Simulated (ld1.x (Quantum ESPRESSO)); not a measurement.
# Pseudopotential generation for Nb: PAW, PBE

Do these settings give a usable potential? It is generated, then checked for transferability, scattering, ghosts and hardness.

The numbers are computed with ld1.x (Quantum ESPRESSO) 7.5 (PBE, scalar-relativistic, spin-unpolarised reference atom).

## (1) The atom and the settings

The settings as typed:

```json
{
  "element": "niobium (Nb, Z = 41)",
  "type": "PAW",
  "frozen core": "[Ar] 3d10",
  "valence charge": "13",
  "reference configuration": "4s2 4p6 4d4 5s1 5p0",
  "partial waves": "4s (bound): rcut 1.60, rcutus 1.85 bohr; 5s (bound): rcut 1.60, rcutus 1.85 bohr; 4p (bound): rcut 1.95, rcutus 2.10 bohr; 5p (bound, empty): rcut 1.95, rcutus 2.10 bohr; 4d (bound): rcut 1.90, rcutus 2.05 bohr; 4d channel at 0.5 Ry: rcut 1.90, rcutus 2.05 bohr",
  "local potential": "all-electron potential smoothed inside 1.60 bohr (lloc = -1)",
  "core correction": "Bessel-smoothed model core inside 1.90 bohr",
  "augmentation charge": "PSQ, radius 1.80 bohr"
}
```

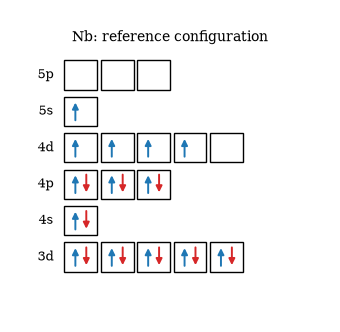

The outer shells as boxes. The arrows follow Hund's rule for the drawing; the calculation itself is spin-unpolarised.

The nodes and maxima of the atom's own shells, from an earlier all-electron run, set the scale for the radii.

All-electron outer shells of the reference configuration (PBE, scalar-relativistic, ld1.x):

```
shell  level (eV)  outermost node (bohr)  outermost maximum (bohr)
   3p     -346.84                   0.17                      0.39
   3d     -196.29                      –                      0.33
   4s      -58.39                   0.53                      1.04
   4p      -34.52                   0.54                      1.12
   5s       -3.98                   1.41                      3.08
   4d       -3.04                   0.55                      1.49
   5p       -1.11                   1.63                      4.26
```

## (2) Generation

Contents of Nb.in:

```
 &input
   title='Nb', zed=41., rel=1, dft='PBE', iswitch=3,
   config='[Kr] 4d4 5s1 5p0',
   nld=3, rlderiv=2.30, eminld=-6.0, emaxld=5.0, deld=0.02
 /
 &inputp
   pseudotype=3, lpaw=.true., tm=.true., lloc=-1, rcloc=1.60,
   nlcc=.true., new_core_ps=.true., rcore=1.90,
   which_augfun='PSQ', rmatch_augfun=1.80,
   file_pseudopw='Nb.UPF', file_wfcaegen='ae.wfc', file_wfcncgen='nc.wfc', file_beta='beta', file_chi='chi', file_wfcusgen='us.wfc'
 /
6
4S  1  0   2.00   0.00  1.60  1.85  0.0
5S  2  0   1.00   0.00  1.60  1.85  0.0
4P  2  1   6.00   0.00  1.95  2.10  0.0
5P  3  1   0.00   0.00  1.95  2.10  0.0
4D  3  2   4.00   0.00  1.90  2.05  0.0
4D  3  2   0.00   0.50  1.90  2.05  0.0
 &test
   configts(1)='4s2 4p6 4d4 5s1 5p0'
 /
```

Started as:

```console
ld1.x < Nb.in > Nb.out
```

What the program wrote to Nb.out (without the banner and most projector matrices):

```text
     Program LD1 v.7.5
     --------------------------- All-electron run ----------------------------

     Nb
     scalar relativistic calculation

     atomic number is 41.00
     dft =PBE   lsd =0 sic =0 latt =0  beta=0.20 tr2=1.0E-14
     Exchange-correlation= PBE
                           (   1   4   3   4   0   0   0)
     mesh =1227 r(mesh) = 100.62774 a.u. xmin = -7.00 dx = 0.01250
     1 Ry =  13.60569312 eV, c = 137.03599908

     n l     nl                  e(Ry)          e(Ha)          e(eV)
     1 0     1S 1( 2.00)     -1382.4059      -691.2029    -18808.5898
     2 0     2S 1( 2.00)      -193.3636       -96.6818     -2630.8458
     2 1     2P 1( 6.00)      -172.6539       -86.3269     -2349.0758
     3 0     3S 1( 2.00)       -32.2625       -16.1312      -438.9531
     3 1     3P 1( 6.00)       -25.4924       -12.7462      -346.8419
     4 0     4S 1( 2.00)        -4.2918        -2.1459       -58.3934
     4 1     4P 1( 6.00)        -2.5372        -1.2686       -34.5207
     3 2     3D 1(10.00)       -14.4271        -7.2136      -196.2913
     4 2     4D 1( 4.00)        -0.2234        -0.1117        -3.0401
     5 0     5S 1( 1.00)        -0.2927        -0.1463        -3.9817
     5 1     5P 1( 0.00)        -0.0816        -0.0408        -1.1108

     final scf error:  2.7E-15 reached in  33 iterations

     Etot =   -7639.229153 Ry,   -3819.614576 Ha, -103937.007546 eV

     Ekin =    7865.606760 Ry,    3932.803380 Ha,  107017.031802 eV
     Encl =  -18404.451792 Ry,   -9202.225896 Ha, -250405.323176 eV
     Eh   =    3136.952470 Ry,    1568.476235 Ha,   42680.412646 eV
     Exc  =    -237.336591 Ry,    -118.668295 Ha,   -3229.128818 eV

     normalization and overlap integrals

     s(1S/1S) =  1.000000  <r> =   0.0361  <r2> =    0.0018  r(max) =   0.0235
     s(2S/2S) =  1.000000  <r> =   0.1580  <r2> =    0.0294  r(max) =   0.1335
     s(2P/2P) =  1.000000  <r> =   0.1377  <r2> =    0.0232  r(max) =   0.1066
     s(3S/3S) =  1.000000  <r> =   0.4432  <r2> =    0.2251  r(max) =   0.3961
     s(3P/3P) =  1.000000  <r> =   0.4458  <r2> =    0.2314  r(max) =   0.3912
     s(4S/4S) =  1.000000  <r> =   1.1592  <r2> =    1.5246  r(max) =   1.0371
     s(4P/4P) =  1.000000  <r> =   1.3033  <r2> =    1.9519  r(max) =   1.1179
     s(3D/3D) =  1.000000  <r> =   0.4330  <r2> =    0.2261  r(max) =   0.3325
     s(4D/4D) =  1.000000  <r> =   2.2153  <r2> =    6.2771  r(max) =   1.4902
     s(5S/5S) =  1.000000  <r> =   3.7295  <r2> =   16.0135  r(max) =   3.0769
     s(5P/5P) =  1.000000  <r> =   5.4740  <r2> =   35.3447  r(max) =   4.2585

     ------------------------ End of All-electron run ------------------------

     --------------------- Generating PAW atomic setup --------------------

      Generating local potential from pseudized AE potential:
      Matching radius rcloc =   1.6000

      Local pseudo, rcloc= 1.586 Estimated cut-off energy=     9.95 Ry

      Computing core charge for nlcc:

       r > 1.91 : true rho core
      Core charge pseudized with two Bessel functions
      Integrated core pseudo-charge :   0.05
      Wfc-us  4S rcutus= 1.843  Estimated cut-off energy=    16.07 Ry
      Wfc-us  5S rcutus= 1.843  Estimated cut-off energy=    32.34 Ry
      Wfc-us  4P rcutus= 2.088  Estimated cut-off energy=    19.52 Ry
      Wfc-us  5P rcutus= 2.088  Estimated cut-off energy=    36.15 Ry
      Wfc-us  4D rcutus= 2.037  Estimated cut-off energy=    27.41 Ry
      Wfc-us  4D rcutus= 2.037  Estimated cut-off energy=    30.43 Ry

     Required augmentation: PSQ   radius:    1.800000

     Q pseudized with Bessel functions
     Expected ecutrho=     125.8179 due to l1=  1   l2=  2

     Estimated PAW energy = -333.522162 Ryd

     The PAW screened D coefficients
     8.48079     3.78710     0.00000     0.00000     0.00000     0.00000
     3.78710     1.53899     0.00000     0.00000     0.00000     0.00000
     0.00000     0.00000     0.32065     0.72328     0.00000     0.00000
     0.00000     0.00000     0.72328     0.25889     0.00000     0.00000
     0.00000     0.00000     0.00000     0.00000     0.00015     0.01453
     0.00000     0.00000     0.00000     0.00000     0.01453     0.02764

     The PAW descreened D coefficients (US)
     2.45365     0.16496     0.00000     0.00000     0.00000     0.00000
     0.16496    -0.04835     0.00000     0.00000     0.00000     0.00000
     0.00000     0.00000     3.98345    -0.05974     0.00000     0.00000
     0.00000     0.00000    -0.05974    -0.63791     0.00000     0.00000
     0.00000     0.00000     0.00000     0.00000     1.09428     0.89772
     0.00000     0.00000     0.00000     0.00000     0.89772     0.74844

     ------------------- End of pseudopotential generation -------------------

     [... the all-electron block is printed once more ...]


     Computing logarithmic derivative in   2.29377
     Computing logarithmic derivative in   2.29377
     Computing the partial wave expansion
     R is outside the sphere for l=    0 j= 0.00
     R is outside the sphere for l=    0 j= 0.00
     R is outside the sphere for l=    1 j= 0.00
     R is outside the sphere for l=    1 j= 0.00
     R is outside the sphere for l=    2 j= 0.00
     R is outside the sphere for l=    2 j= 0.00

     ---------------------- Testing the pseudopotential ----------------------

     Nb
     scalar relativistic calculation

     atomic number is 41.00   valence charge is 13.00
     dft = SLA  PW   PBX  PBC   lsd =0 sic =0 latt =0  beta=0.20 tr2=1.0E-14
     mesh =1227 r(mesh) = 100.62774 xmin = -7.00 dx = 0.01250

     n l     nl             e AE (Ry)        e PS (Ry)    De AE-PS (Ry)
     1 0     4S   1( 2.00)       -4.29183       -4.29182       -0.00002
     2 1     4P   1( 6.00)       -2.53723       -2.53721       -0.00001
     3 2     4D   1( 4.00)       -0.22345       -0.22344       -0.00001
     2 0     5S   1( 1.00)       -0.29265       -0.29265       -0.00000
     3 1     5P   1( 0.00)       -0.08164       -0.08164       -0.00000

     eps = 2.0E-16  iter =  6

     Etot =   -7639.229153 Ry,   -3819.614576 Ha, -103937.007546 eV
     Etotps =  -333.522158 Ry,    -166.761079 Ha,   -4537.800132 eV

     Ekin =     162.608876 Ry,      81.304438 Ha,    2212.406473 eV
     Encl =    -351.579570 Ry,    -175.789785 Ha,   -4783.483733 eV
     Ehrt =      92.785185 Ry,      46.392592 Ha,    1262.406751 eV
     Ecxc =    -237.336650 Ry,    -118.668325 Ha,   -3229.129623 eV
     (Ecc =      -0.015546 Ry,      -0.007773 Ha,      -0.211516 eV)

     ---------------------- End of pseudopotential test ----------------------
```

It took 3.4 s on 1 thread of Neoverse-V1, shared host. This counts the later configuration tests of the new file too.

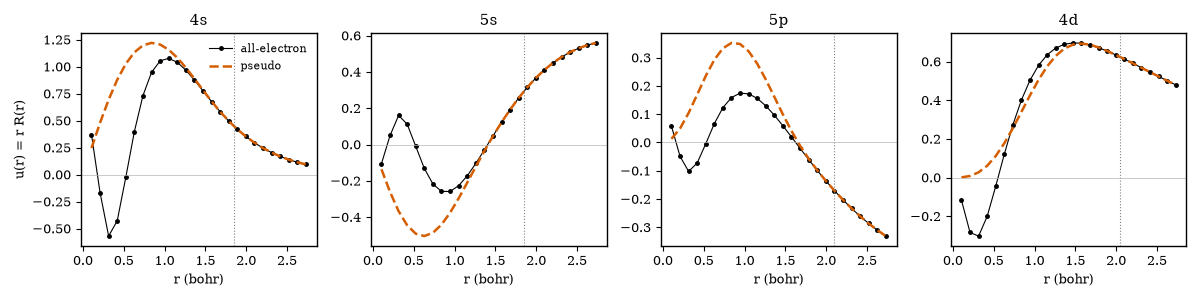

All-electron and pseudo partial waves (4s, 5s, 5p, 4d), with the matching radii dotted. The curves join 26 sampled radii, too few to resolve the innermost nodes.

(Continued in part 2 of 2.)
